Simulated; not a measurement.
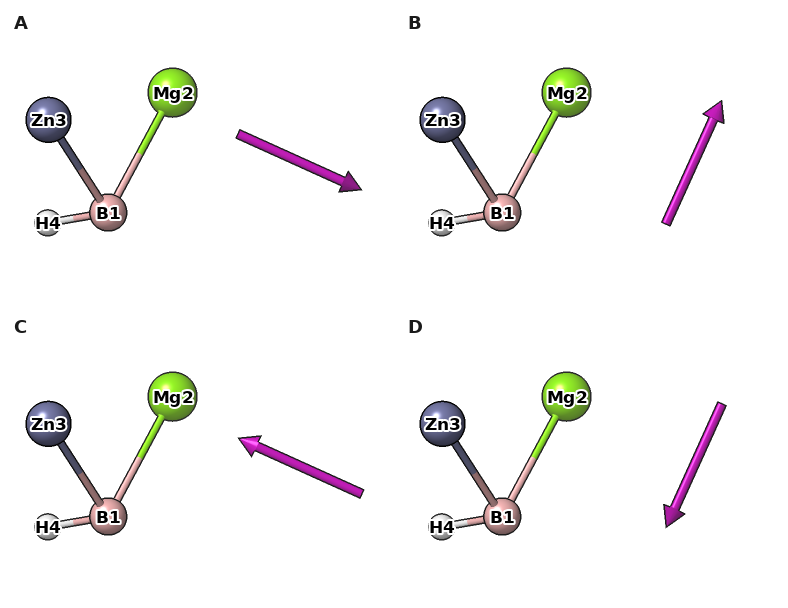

The same molecule four times, each with an arrow. Computed geometry: PBE0-D4/def2-TZVP optimisation. No frequency run is at hand to confirm it as a minimum. Method: RKS PBE0-D4/def2-TZVP.

Which arrow points along the dipole moment, from the negative to the positive end?

B. The dipole moment is 2.46 D; it points from the side of H4 to the side of Mg2 (the outermost atoms at the two ends).

The PBE0-D4/def2-TZVP relaxation behind this (4 atoms in its input) needed 31 s (wall time) on 2 threads of Arm Neoverse N1. The host was shared with other jobs. The program was a development build.
